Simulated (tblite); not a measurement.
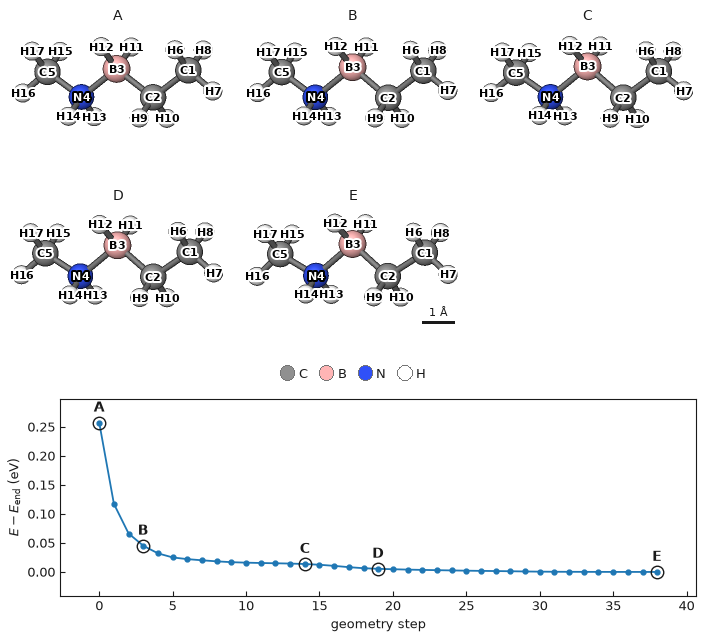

Frames of a relaxation of C$_{3}$H$_{12}$BN, marked on the history of the run. A ball-and-stick model, seen at a tilt.

Theory: GFN2-xTB geometry optimisation, gas phase (tblite 0.8.0). 

> Describe the path.

The energy falls by 0.257 eV in 38 geometry steps. The atom that moves furthest after the best rigid fit is B3 (0.16 Å). Largest moves by element: B 0.16 Å, H 0.13 Å, C 0.11 Å, N 0.05 Å. Near-neighbour distances that change, for instance: B3–N4 1.548 → 1.650 Å, N4–H14 1.055 → 1.016 Å, C2–B3 1.595 → 1.631 Å, C5–H15 1.123 → 1.088 Å. Among the angles between lasting bonds that change: C2–B3–N4 110.8° → 104.5°, H11–B3–H12 108.8° → 113.4°, B3–N4–H13 110.1° → 105.9°. The run took 0.27 s on 1 thread of Arm Neoverse N1, on a shared host. From step 0 to 3: B3 moves most (0.06 Å), energy −0.212 eV. From step 3 to 14: H16 moves most (0.05 Å), energy −0.031 eV. From step 14 to 19: H atoms move most (0.07 Å), energy −0.008 eV. From step 19 to 38: H atoms move most (0.05 Å), energy −0.005 eV.

| step | E − E(0), eV |
| --- | --- |
| 0 | 0.0000 |
| 1 | -0.1400 |
| 2 | -0.1910 |
| 3 | -0.2121 |
| 4 | -0.2252 |
| 5 | -0.2322 |
| 6 | -0.2351 |
| 7 | -0.2371 |
| 8 | -0.2390 |
| 9 | -0.2404 |
| 10 | -0.2412 |
| 11 | -0.2418 |
| 13 | -0.2428 |
| 14 | -0.2435 |
| 16 | -0.2467 |
| 17 | -0.2490 |
| 19 | -0.2518 |
| 20 | -0.2525 |
| 22 | -0.2537 |
| 23 | -0.2541 |
| 25 | -0.2550 |
| 26 | -0.2554 |
| 28 | -0.2560 |
| 29 | -0.2564 |
| 31 | -0.2569 |
| 32 | -0.2570 |
| 34 | -0.2571 |
| 35 | -0.2572 |
| 37 | -0.2572 |
| 38 | -0.2572 |
